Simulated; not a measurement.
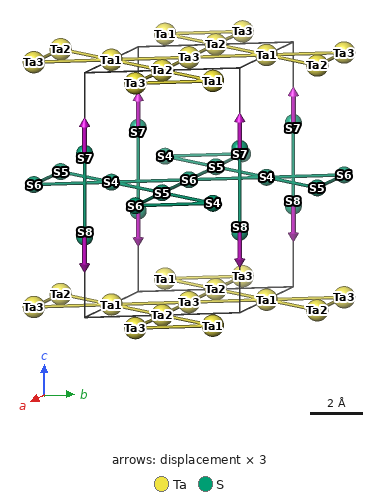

This is a relaxation of crystalline Ta3S5 (a generated structure, set up in P6/mmm) (coarse preliminary run). The starting structure is drawn; purple arrows show the displacements (the part carried along by the change of the cell is left out), magnified 3 times.

A ball-and-stick model of the cell of the calculation, seen slightly off an axis.

The calculation used an electronic-structure code, DFT PBE, scalar-relativistic, plane waves, PAW.

Input
```yaml
crystal:
  lattice:
    - [6.08630452, 0.0, 0.0]
    - [-3.04315226, 5.27089433, 0.0]
    - [0.0, 0.0, 9.60326805]
  atoms:
    - { symbol: Ta, position: [0.5, 0.0, 0.0], spin: 1.0 }
    - { symbol: Ta, position: [0.0, 0.5, 0.0], spin: 1.0 }
    - { symbol: Ta, position: [0.5, 0.5, 0.0], spin: 1.0 }
    - { symbol: S, position: [0.5, 0.0, 0.5] }
    - { symbol: S, position: [0.0, 0.5, 0.5] }
    - { symbol: S, position: [0.5, 0.5, 0.5] }
    - { symbol: S, position: [0.0, 0.0, 0.67090178] }
    - { symbol: S, position: [0.0, 0.0, 0.32909822] }
basis:
  ecutwfc: 420
kpoints:
  mp_grid: { grid: [3, 3, 2] }
hamiltonian:
  xc: pbe
scf:
  occupations: { method: gaussian, width: 0.1 }
  lower_state_search: "off"
output:
  forces: true
  stress: true
  eigenvalues: true
  populations: true
magnetization:
  spin_polarized: true
relax:
  adjacent_minimum: "off"
  f_tol: 0.04
  max_steps: 70
  cell: { stress_tol: 0.4 }
```

Launched with:
```bash
dft run input.yaml --threads 1 --pin off --max-ram 2560MiB --backend cpu --events-out ev --progress --plain --runs-dir out
```

### Atoms of which element are displaced furthest, and by how much?

Sulfur: up to 0.48 Å, against 0.00 Å for tantalum.

### What did the optimiser do to the structure, and how much energy did it gain?

The largest moves relative to the cell, 0.48 Å, are those of S7 and S8. S8 goes along −c. Ta stays in place. The volume changes by −56.2 %, with a = b 6.086 → 5.550 Å (−8.8 %), c 9.603 → 5.059 Å (−47.3 %). Near-neighbour distances that change, for instance: S7–S8 6.321 → 2.379 Å, Ta1–S4 4.802 → 2.530 Å, Ta1–S7 4.387 → 3.019 Å, S7–S8 (another image) 3.282 → 2.681 Å. New near contacts form: S7–S8 (6.32 → 2.38 Å), Ta1–S4 (4.80 → 2.53 Å), Ta1–S7 (4.39 → 3.02 Å), Ta1–S8 (4.39 → 3.02 Å). The space group stays P6/mmm (No. 191). The energy falls by 2310 meV per atom in 17 accepted moves (18 points after the start). Largest force component: 0.066 eV/Å at the start, 0.0062 eV/Å at the end. The pressure goes from −10.76 to 0.16 GPa. At 1 point the geometry stayed and the basis and grid were re-selected for the new cell (energy shift of 0.5 meV per atom at most each time). The program noted that the starting moments weren't kept.

The PBE cell relaxation behind this (8 atoms in its input) needed 4 min (wall time) on one thread of Arm Neoverse V2, with a peak memory of 0.63 GiB. The host was shared with other jobs. The program was a development build.
